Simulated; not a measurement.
## Si on Ag(111): change of the work function

How does Si on the fcc site change the work function of Ag(111) as the layer fills?

Calculated with an electronic-structure code; plane-wave DFT, PBE, built-in PAW.

## (1) The starting structure

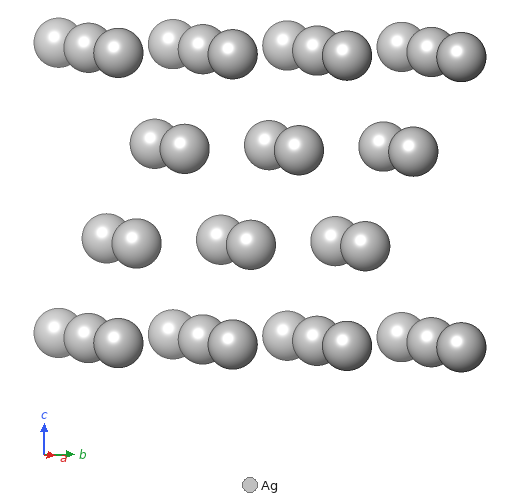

The cell as given, from the side, with the c axis up (silver light grey). 2×3×1 cells are drawn. Some periodic images of atoms are drawn too.

The cell holds 4 atoms: 4 Ag. Its edges and angles: a = 2.892 Å, b = 2.892 Å, c = 25.084 Å, α = 90.0°, β = 90.0°, γ = 60.0°. Vacuum lies along c.

## (2) The clean slab

The bare slab comes first, as the zero from which every change is counted. The two lowest layers are held at bulk places and the upper ones relax. The dipole correction removes the false field that a one-sided slab makes across the periodic vacuum, so each face gets a flat vacuum level of its own.

File input.yaml:

```yaml
crystal:
  lattice:
    - [2.8920667351, 0.0, 0.0]
    - [1.4460333675, 2.504603262, 0.0]
    - [0.0, 0.0, 25.084087803]
  atoms:
    - { symbol: Ag, position: [0.0, 0.0, 0.3587931947] }
    - { symbol: Ag, position: [0.3333333333, 0.3333333333, 0.4529310649] }
    - { symbol: Ag, position: [0.6666666667, 0.6666666667, 0.5470689351] }
    - { symbol: Ag, position: [0.0, 0.0, 0.6412068053] }
kpoints:
  mp_grid: { grid: [12, 12, 1] }
hamiltonian:
  xc: pbe
scf:
  occupations: { method: fermi_dirac, width: 0.1 }
  convergence: { dr2_threshold: 1.0e-08 }
efield:
  axis: 3
  dipole_correction: true
  ramp_position: 0.97
  ramp_width: 0.06
relax:
  f_tol: 0.02
  max_steps: 60
  constraints: [{ sites: [0, 1] }]
output:
  write_potential: true
  write_density: true
  volumetric_format: npy
```

Run with:

```sh
$ dft run input.yaml --threads 4 --pin off --max-ram 16384MiB --backend cpu --events-out ev --progress --plain --runs-dir out
```

Numbers of over 12 decimals in the logs are rounded to 6 here.

Output:

```text
Engine: dft, x86_64-unknown-linux-gnu
Pseudopotentials: kind: paw
Pseudopotential: Ag, paw, valence charge 19, recommended cutoff 420 eV (normal), Ag.paw
Functional definition: PBE
  parameter kappa = 0.804
  parameter beta = 0.066725
  exchange = pbe_x(kappa = kappa, mu = beta*pi^2/3)
  correlation = pbe_c(beta = beta)
Crystal: 4 atoms, lattice volume = 181.696 Å³
Basis set: ecut = 420 eV, 3551 PW (Γ), exchange–correlation on 40×40×360 points (8 copies of the dense FFT grid, shifted against one another)
Bands: 46, of which v1, the nominal top of the filled ones, is band 38 counted from 1 (37 counted from 0)
Symmetry: 6 space group operations
k-points: 19 of 144 (time reversal used)
Non-local potential: Ag, projectors of the file, l = 0: 3, l = 1: 2, l = 2: 2, l = 3: 1
PAW form: soft (Blöchl's): semilocal exchange-correlation on the pseudo side does not see the compensation charge
PAW one-centre angular grid: Ag, 590 points (default); XC on 64 Gauss nodes
Initial density: superposition of atomic densities (neutral atoms: chi_scale 0, normalization atom), corrected by the library's trained network
Initial wavefunctions: pseudopotential atomic-orbital guess
Functional: x = pbe(κ = 0.804, μ = 0.219515), c = pbe(β = 0.066725)
SCF iter   1: F=—  HF=-30361.536039 eV  |F-HF|=—  |Δ(HF+E_count)|=         —  Δρ=1.43e-3  dr2=2.13e-2  ethr=1.77e-3  p=0.000 e·Å  D=2.60e-13 V/Å  ΔV_dip=-0.00 eV  dr2_dipole=1.52e-9  V_vac-E_F(+/−)=4.39/4.39 eV  ⟨swp⟩=7.4  Hψ=3672  notcnv=0  defer=12
efield: sawtooth ramp at fractional position 0.9700 (set: `efield.ramp_position`, or a place that a band, a saddle search or an elastic batch's reference lends), width 0.0600; the density the first Hamiltonian is built on has a dipole p = 0.000 e·Å; the dipole correction subtracts the counter field D = 2.60e-13 V/Å, which shifts the + side's vacuum level by -0.00 eV against the − side's; the planar-averaged density in the ramp window peaks in size at 3.3e-6 e/Å³
preconditioner: auto → LDOS  [metal: Δε(μ)=0.132 eV  Ē_g=9.346 eV  σ=0.100 eV  W_gap=0.32  n_scr=18 (ndim 8)  ℏωp=18.3 eV  f_vac=0.583  D(μ)=0.82/eV (n_scr^D=6)  β→1.0]
SCF iter   2: F=—  HF=-30361.540487 eV  |F-HF|=—  |Δ(HF+E_count)|=   4.45e-3  Δρ=1.71e-3  dr2=1.09e-2  ethr=2.80e-5  p=-0.000 e·Å  D=-9.71e-6 V/Å  ΔV_dip=0.00 eV  dr2_dipole=2.65e-10  V_vac-E_F(+/−)=4.43/4.43 eV  ⟨swp⟩=2.2  Hψ=1740  notcnv=0  defer=25
SCF iter   3: F=—  HF=-30361.538903 eV  |F-HF|=—  |Δ(HF+E_count)|=   1.58e-3  Δρ=5.15e-4  dr2=3.95e-4  ethr=1.43e-5  p=-0.000 e·Å  D=-2.42e-6 V/Å  ΔV_dip=0.00 eV  dr2_dipole=6.35e-10  V_vac-E_F(+/−)=4.45/4.45 eV  ⟨swp⟩=2.0  Hψ=1312  notcnv=0  defer=25
SCF iter   4: F=—  HF=-30361.538836 eV  |F-HF|=—  |Δ(HF+E_count)|=   6.70e-5  Δρ=7.08e-5  dr2=1.22e-5  ethr=5.20e-7  p=-0.000 e·Å  D=-1.66e-6 V/Å  ΔV_dip=0.00 eV  dr2_dipole=2.22e-10  V_vac-E_F(+/−)=4.45/4.45 eV  ⟨swp⟩=3.2  Hψ=1672  notcnv=0  defer=25
SCF iter   5: F=—  HF=-30361.538841 eV  |F-HF|=—  |Δ(HF+E_count)|=   4.57e-6  Δρ=2.65e-5  dr2=1.77e-6  ethr=1.60e-8  p=-0.000 e·Å  D=-6.24e-8 V/Å  ΔV_dip=0.00 eV  dr2_dipole=2.13e-12  V_vac-E_F(+/−)=4.45/4.45 eV  ⟨swp⟩=2.6  Hψ=1527  notcnv=0  defer=25
SCF iter   6: F=—  HF=-30361.538866 eV  |F-HF|=—  |Δ(HF+E_count)|=   2.56e-5  Δρ=9.20e-6  dr2=1.40e-7  ethr=2.33e-9  p=0.000 e·Å  D=9.55e-8 V/Å  ΔV_dip=-0.00 eV  dr2_dipole=5.77e-13  V_vac-E_F(+/−)=4.46/4.46 eV  ⟨swp⟩=2.2  Hψ=1219  notcnv=0  defer=25
SCF iter   7: F=—  HF=-30361.538866 eV  |F-HF|=—  |Δ(HF+E_count)|=   3.58e-8  Δρ=3.14e-6  dr2=2.09e-8  ethr=1.84e-10  p=0.000 e·Å  D=3.04e-8 V/Å  ΔV_dip=-0.00 eV  dr2_dipole=6.05e-13  V_vac-E_F(+/−)=4.46/4.46 eV  ⟨swp⟩=2.4  Hψ=1593  notcnv=0  defer=25
SCF iter   8: F=-30361.538866 eV  HF=-30361.538866 eV  |F-HF|=2.71e-9  |Δ(HF+E_count)|=   5.29e-9  Δρ=6.78e-7  dr2=5.64e-10  ethr=1.32e-11  p=-0.000 e·Å  D=-6.97e-9 V/Å  ΔV_dip=0.00 eV  dr2_dipole=1.63e-14  V_vac-E_F(+/−)=4.46/4.46 eV  ⟨swp⟩=8.7  Hψ=5215  notcnv=0
SCF 1 converged in 8 iterations: F = -30361.538866 eV  dr2 = 5.64e-10
  greatest PAW one-centre occupation: 1.000 electrons in one spin orbital (limit 2), on the Ag atom at site 1 (counted from 0), in its partial waves of l = 0
relax step   1: F+E_penalty+E_count = -30361.53886649 eV  Δ(F+E_penalty+E_count) = +0.000e0 eV  max|allowed force component| = 1.394e-1 eV/Å  Δτ_max = 0.0000 Å  (8 SCF iters, accepted)
Initial density: handed on by an earlier stage of this run
Initial wavefunctions: those handed on with the density
iter 1 solved again at ethr=1.65e-5 eV; its pass at ethr=3.10e-3 eV (dr2=1.25e-2 eV) is discarded
SCF iter   1: F=—  HF=-30361.545711 eV  |F-HF|=—  |Δ(HF+E_count)|=         —  Δρ=2.56e-3  dr2=1.12e-2  ethr=1.65e-5  p=-0.000 e·Å  D=-2.73e-8 V/Å  ΔV_dip=0.00 eV  dr2_dipole=8.08e-5  V_vac-E_F(+/−)=4.45/4.45 eV  ⟨swp⟩=2.0  Hψ=3443  notcnv=0  defer=33
efield: sawtooth ramp at fractional position 0.9700 (set: `efield.ramp_position`, or a place that a band, a saddle search or an elastic batch's reference lends), width 0.0600; the density the first Hamiltonian is built on has a dipole p = -0.000 e·Å; the dipole correction subtracts the counter field D = -2.73e-8 V/Å, which shifts the + side's vacuum level by +0.00 eV against the − side's; the planar-averaged density in the ramp window peaks in size at 6.5e-7 e/Å³
preconditioner: auto → LDOS  [metal: Δε(μ)=0.209 eV  Ē_g=9.267 eV  σ=0.100 eV  W_gap=0.48  n_scr=18 (ndim 8)  ℏωp=18.3 eV  f_vac=0.579  D(μ)=0.92/eV (n_scr^D=6)  β→1.0]
SCF iter   2: F=—  HF=-30361.545729 eV  |F-HF|=—  |Δ(HF+E_count)|=   1.82e-5  Δρ=2.20e-3  dr2=1.62e-2  ethr=1.47e-5  p=0.001 e·Å  D=1.26e-3 V/Å  ΔV_dip=-0.03 eV  dr2_dipole=1.53e-3  V_vac-E_F(+/−)=4.40/4.43 eV  ⟨swp⟩=2.1  Hψ=1485  notcnv=0  defer=33
SCF iter   3: F=—  HF=-30361.542237 eV  |F-HF|=—  |Δ(HF+E_count)|=   3.49e-3  Δρ=4.16e-4  dr2=3.20e-4  ethr=1.47e-5  p=-0.002 e·Å  D=-1.87e-3 V/Å  ΔV_dip=0.05 eV  dr2_dipole=4.02e-5  V_vac-E_F(+/−)=4.49/4.44 eV  ⟨swp⟩=2.0  Hψ=1399  notcnv=0  defer=33
SCF iter   4: F=—  HF=-30361.542206 eV  |F-HF|=—  |Δ(HF+E_count)|=   3.17e-5  Δρ=2.30e-4  dr2=1.11e-4  ethr=4.21e-7  p=-0.001 e·Å  D=-1.01e-3 V/Å  ΔV_dip=0.03 eV  dr2_dipole=2.24e-7  V_vac-E_F(+/−)=4.47/4.44 eV  ⟨swp⟩=2.2  Hψ=1528  notcnv=0  defer=33
SCF iter   5: F=—  HF=-30361.542194 eV  |F-HF|=—  |Δ(HF+E_count)|=   1.19e-5  Δρ=3.25e-5  dr2=3.43e-6  ethr=1.46e-7  p=-0.001 e·Å  D=-1.14e-3 V/Å  ΔV_dip=0.03 eV  dr2_dipole=7.57e-7  V_vac-E_F(+/−)=4.47/4.44 eV  ⟨swp⟩=2.0  Hψ=1327  notcnv=0  defer=33
SCF iter   6: F=—  HF=-30361.542212 eV  |F-HF|=—  |Δ(HF+E_count)|=   1.83e-5  Δρ=1.26e-5  dr2=3.00e-7  ethr=4.51e-9  p=-0.001 e·Å  D=-1.17e-3 V/Å  ΔV_dip=0.03 eV  dr2_dipole=8.74e-9  V_vac-E_F(+/−)=4.47/4.44 eV  ⟨swp⟩=2.0  Hψ=1297  notcnv=0  defer=33
SCF iter   7: F=—  HF=-30361.542212 eV  |F-HF|=—  |Δ(HF+E_count)|=   9.44e-8  Δρ=3.85e-6  dr2=3.51e-8  ethr=3.94e-10  p=-0.001 e·Å  D=-1.17e-3 V/Å  ΔV_dip=0.03 eV  dr2_dipole=2.80e-12  V_vac-E_F(+/−)=4.47/4.44 eV  ⟨swp⟩=2.0  Hψ=1501  notcnv=0  defer=33
SCF iter   8: F=-30361.542212 eV  HF=-30361.542212 eV  |F-HF|=2.99e-9  |Δ(HF+E_count)|=   2.52e-8  Δρ=8.95e-7  dr2=1.21e-9  ethr=1.32e-11  p=-0.001 e·Å  D=-1.16e-3 V/Å  ΔV_dip=0.03 eV  dr2_dipole=2.58e-11  V_vac-E_F(+/−)=4.47/4.44 eV  ⟨swp⟩=9.0  Hψ=5307  notcnv=0
SCF 2 converged in 8 iterations: F = -30361.542212 eV  dr2 = 1.21e-9
relax step   2: F+E_penalty+E_count = -30361.54221217 eV  Δ(F+E_penalty+E_count) = -3.346e-3 eV  max|allowed force component| = 5.879e-2 eV/Å  Δτ_max = 0.1208 Å  (8 SCF iters, accepted)
SCF iter   1: F=—  HF=-30361.543996 eV  |F-HF|=—  |Δ(HF+E_count)|=         —  Δρ=9.71e-4  dr2=1.77e-3  ethr=2.01e-5  p=-0.001 e·Å  D=-1.16e-3 V/Å  ΔV_dip=0.03 eV  dr2_dipole=5.25e-5  V_vac-E_F(+/−)=4.48/4.45 eV  ⟨swp⟩=3.8  Hψ=2048  notcnv=0  defer=33
efield: sawtooth ramp at fractional position 0.9700 (set: `efield.ramp_position`, or a place that a band, a saddle search or an elastic batch's reference lends), width 0.0600; the density the first Hamiltonian is built on has a dipole p = -0.001 e·Å; the dipole correction subtracts the counter field D = -1.16e-3 V/Å, which shifts the + side's vacuum level by +0.03 eV against the − side's; the planar-averaged density in the ramp window peaks in size at 7.8e-7 e/Å³
preconditioner: auto → LDOS  [metal: Δε(μ)=0.206 eV  Ē_g=9.288 eV  σ=0.100 eV  W_gap=0.47  n_scr=18 (ndim 8)  ℏωp=18.3 eV  f_vac=0.581  D(μ)=0.89/eV (n_scr^D=6)  β→1.0]
SCF iter   2: F=—  HF=-30361.544014 eV  |F-HF|=—  |Δ(HF+E_count)|=   1.81e-5  Δρ=9.28e-4  dr2=2.53e-3  ethr=2.33e-6  p=-0.002 e·Å  D=-1.70e-3 V/Å  ΔV_dip=0.04 eV  dr2_dipole=3.84e-5  V_vac-E_F(+/−)=4.50/4.46 eV  ⟨swp⟩=2.7  Hψ=1897  notcnv=0  defer=33
SCF iter   3: F=—  HF=-30361.543440 eV  |F-HF|=—  |Δ(HF+E_count)|=   5.74e-4  Δρ=1.90e-4  dr2=6.10e-5  ethr=2.33e-6  p=-0.001 e·Å  D=-6.14e-4 V/Å  ΔV_dip=0.02 eV  dr2_dipole=4.87e-6  V_vac-E_F(+/−)=4.47/4.45 eV  ⟨swp⟩=2.0  Hψ=1396  notcnv=0  defer=33
SCF iter   4: F=—  HF=-30361.543423 eV  |F-HF|=—  |Δ(HF+E_count)|=   1.78e-5  Δρ=8.92e-5  dr2=1.40e-5  ethr=8.03e-8  p=-0.001 e·Å  D=-8.67e-4 V/Å  ΔV_dip=0.02 eV  dr2_dipole=8.59e-9  V_vac-E_F(+/−)=4.47/4.45 eV  ⟨swp⟩=2.5  Hψ=1546  notcnv=0  defer=33
SCF iter   5: F=—  HF=-30361.543428 eV  |F-HF|=—  |Δ(HF+E_count)|=   5.44e-6  Δρ=1.46e-5  dr2=9.75e-7  ethr=1.84e-8  p=-0.001 e·Å  D=-8.27e-4 V/Å  ΔV_dip=0.02 eV  dr2_dipole=2.55e-7  V_vac-E_F(+/−)=4.47/4.45 eV  ⟨swp⟩=2.0  Hψ=1332  notcnv=0  defer=33
SCF iter   6: F=—  HF=-30361.543462 eV  |F-HF|=—  |Δ(HF+E_count)|=   3.41e-5  Δρ=4.76e-6  dr2=6.34e-8  ethr=1.28e-9  p=-0.001 e·Å  D=-8.00e-4 V/Å  ΔV_dip=0.02 eV  dr2_dipole=9.80e-9  V_vac-E_F(+/−)=4.47/4.45 eV  ⟨swp⟩=2.0  Hψ=1200  notcnv=0  defer=33
SCF iter   7: F=—  HF=-30361.543462 eV  |F-HF|=—  |Δ(HF+E_count)|=   2.80e-8  Δρ=1.89e-6  dr2=1.05e-8  ethr=1.32e-11  p=-0.001 e·Å  D=-7.97e-4 V/Å  ΔV_dip=0.02 eV  dr2_dipole=1.63e-11  V_vac-E_F(+/−)=4.47/4.45 eV  ⟨swp⟩=9.1  Hψ=5612  notcnv=0
SCF iter   8: F=-30361.543462 eV  HF=-30361.543462 eV  |F-HF|=9.75e-10  |Δ(HF+E_count)|=   4.10e-9  Δρ=4.65e-7  dr2=2.72e-10  ethr=1.32e-11  p=-0.001 e·Å  D=-7.96e-4 V/Å  ΔV_dip=0.02 eV  dr2_dipole=9.85e-14  V_vac-E_F(+/−)=4.47/4.45 eV  ⟨swp⟩=8.2  Hψ=5047  notcnv=0
SCF 3 converged in 8 iterations: F = -30361.543462 eV  dr2 = 2.72e-10
relax step   3: F+E_penalty+E_count = -30361.54346218 eV  Δ(F+E_penalty+E_count) = -1.250e-3 eV  max|allowed force component| = 3.526e-3 eV/Å  Δτ_max = 0.0437 Å  (8 SCF iters, accepted)
NSCF: frozen V_eff on 19 k-points
the band table was solved once a step of the walk had ended and its energy, with any forces and stress, was formed, with the checks that follow a solve (4634 applications of the Hamiltonian). They found nothing against the state; the energy, forces and stress were not computed again (output.eigenvalues in the input reference)
SCF converged after 8 iterations
Free energy (F): -30361.543462 eV
Harris-Foulkes:  -30361.543462 eV  (|F-HF|=9.75e-10)
Internal energy: -30361.511446 eV  (E = F + TS)
E sigma→0 (E₀):  -30361.527454 eV
Entropy (-TS):   -0.032016 eV (-8.004 meV/atom)
Fermi energy:    3.774940 eV
Dipole field:    D = -0.000797 V/Å  (p = -0.000800 e·Å, saw-weighted, corrected)
Work function:   Φ+ = 4.4694 eV   Φ− = 4.4494 eV
Levels:          The Fermi level and band energies are counted from a zero that moves with the ramp; work functions are not
--- Per-component energies (eV) ---
  E_band       = -1960.547775
  E_kinetic    = 2109.099075
  E_local      = -128020.276693  (includes V_loc(G=0)·N_el)
  E_nonlocal   = 320.756909
  E_hartree    = 63107.808708
  E_xc         = -738.272181
  E_vxc        = -937.843934  (∫ρ·V_xc dr)
  E_paw        = -15609.056264  (= ΣΔE_a)
  E_vpaw       = -1647.903650  (= ΣTr[D̂ρ^β])
  E_aug_tail   = 0.001306  (compensation charges beyond the density's cutoff)
  E_efield     = 0.000000  (sawtooth field / dipole correction)
  E_vefield    = 0.001582  (∫n·V_field dr)
  E_ewald      = 48468.427694
  E_smearing   = -0.032016  (= −TS)
  E_closure    = -0.000000  (closes the sum)
  Σ components = -30361.543462   (vs F -30361.543462, Δ=0.00e0)
--- Forces (eV/Å), atoms counted from 1 ---
  atom   1  Ag    -0.00000000     0.00000000    -0.13252267
  atom   2  Ag     0.00000000    -0.00000000     0.12981904
  atom   3  Ag    -0.00000000    -0.00000000     0.00352622
  atom   4  Ag    -0.00000000     0.00000000    -0.00082127
  max |Σ_I F_I| component: 1.31e-6 eV/Å
--- Band table (eV; the first three rows and the last of 19) ---
  k-point 0: bands = [... 34 lower, 0.3804, 0.4880, 0.4880, 0.7234, 0.7234, 2.7357, 3.9494, 7.7601, ... 4 higher]
  k-point 1: bands = [... 34 lower, 0.3192, 0.4035, 0.4876, 0.7293, 1.0045, 3.0032, 4.3438, 7.8970, ... 4 higher]
  k-point 2: bands = [... 34 lower, 0.1786, 0.4121, 0.4831, 0.7430, 1.5725, 3.6517, 5.3129, 8.3086, ... 4 higher]
  k-point 18: bands = [... 34 lower, 0.6631, 0.6714, 7.1502, 7.3285, 7.3357, 8.0731, 8.0825, 8.4313, ... 4 higher]
--- Relaxed structure (3 steps of the walk, 3 accepted, 0 SCFs on fresh bases) ---
  F+E_penalty+E_count = -30361.54346218 eV   max|allowed force component| = 3.526e-3 eV/Å
  atoms:
    - { symbol: Ag, position: [0.0, 0.0, 0.3587931947] }
    - { symbol: Ag, position: [0.333333, 0.333333, 0.452931] }
    - { symbol: Ag, position: [0.666667, 0.666667, 0.548158] }
    - { symbol: Ag, position: [2.5445411667508047e-18, -1.1400014543183414e-18, 0.644283] }
```

It took 13 s on 4 threads of Intel Xeon Platinum 8259CL at 2.50GHz (Skylake/Cascade Lake), shared host; peak memory 0.61 GiB; 39 s of CPU time.

Relaxation path:

| step | energy less that of the first step (eV) | largest force component (eV/Å) |
| --- | --- | --- |
| 1 | 0.0000 | 0.1394 |
| 2 | -0.0033 | 0.0588 |
| 3 | -0.0046 | 0.0035 |

Forces are held to the 6 operations that the run works with; a distortion that breaks them can't arise in this run.

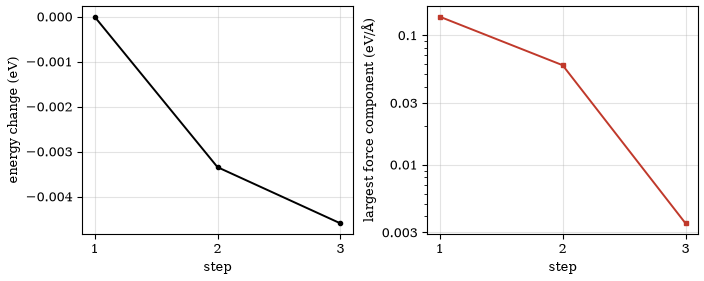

Energy and largest force along the relaxation.

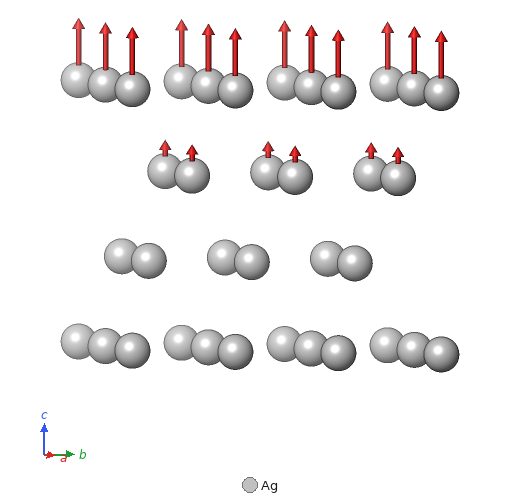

Displacements in the relaxation, exaggerated; the longest in the cell stands for 0.08 Å. 2×3×1 cells are drawn. Some periodic images of atoms are drawn too.

The atoms that moved most (Å):

| atom | dx | dy | dz | length |
| --- | --- | --- | --- | --- |
| Ag4 | 0.000 | 0.000 | 0.077 | 0.077 |
| Ag3 | 0.000 | 0.000 | 0.027 | 0.027 |

Final coordinates:

```cif
data_structure
_symmetry_space_group_name_H-M 'P 1'
_symmetry_Int_Tables_number 1
_cell_length_a 2.8921
_cell_length_b 2.8921
_cell_length_c 25.0841
_cell_angle_alpha 90.000
_cell_angle_beta 90.000
_cell_angle_gamma 60.000
_cell_volume 181.70
loop_
_atom_site_label
_atom_site_type_symbol
_atom_site_fract_x
_atom_site_fract_y
_atom_site_fract_z
_atom_site_occupancy
Ag1 Ag 0.00000 0.00000 0.35879 1
Ag2 Ag 0.33333 0.33333 0.45293 1
Ag3 Ag 0.66667 0.66667 0.54816 1
Ag4 Ag 0.00000 0.00000 0.64428 1
```

This step gave:

| Item | Value |
| --- | --- |
| energy at zero smearing | -30361.5275 eV |
| work function, upper face | 4.469 eV |
| dipole along the normal | -8.00e-4 e·Å |

Running mean over 2.361 Å of the planar mean; the ramp of the sawtooth is left out. Electron's electrostatic potential energy less the Fermi level against z:

| z (Å) | electron's electrostatic potential energy less the Fermi level (eV) |
| --- | --- |
| 4 | 4.45 |
| 5 | 4.44 |
| 6 | 4.38 |
| 7 | 3.48 |
| 8 | -2.25 |
| 9 | -5.85 |
| 10 | -6.03 |
| 11 | -6.05 |
| 12 | -5.92 |
| 13 | -5.89 |
| 14 | -5.97 |
| 15 | -5.68 |
| 16 | -5.86 |
| 17 | -3.28 |
| 18 | 2.97 |
| 19 | 4.36 |
| 20 | 4.46 |
| 21 | 4.47 |
| 22 | 4.47 |

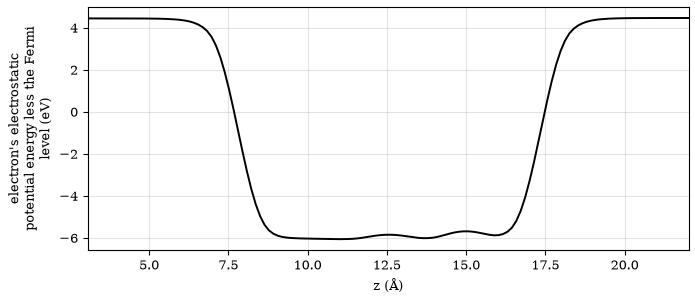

Electron's electrostatic potential energy less the Fermi level, plotted against z.

The relaxation took 3 steps and lowered the energy by 0.0046 eV; the largest force on the free atoms ends at 0.0035 eV/Å.

The work function of the upper face is 4.47 eV.

(Part 1 of 4 ends here.)

[Logs are printed without paths, hosts, clocks, repeated set-up lines and the standing remarks that a program may print on its own settings, such as how far it seeks lower states.]

[Hosts, paths, dates, database ids (printed as entryN), source tags and the programs' standing remarks are cut or masked in the printed files.]

[Maps of the electrostatic potential energy from the program leave out the sawtooth potential of an applied field or a dipole correction, so their vacuum need not be flat; planar profiles and work functions include it.]
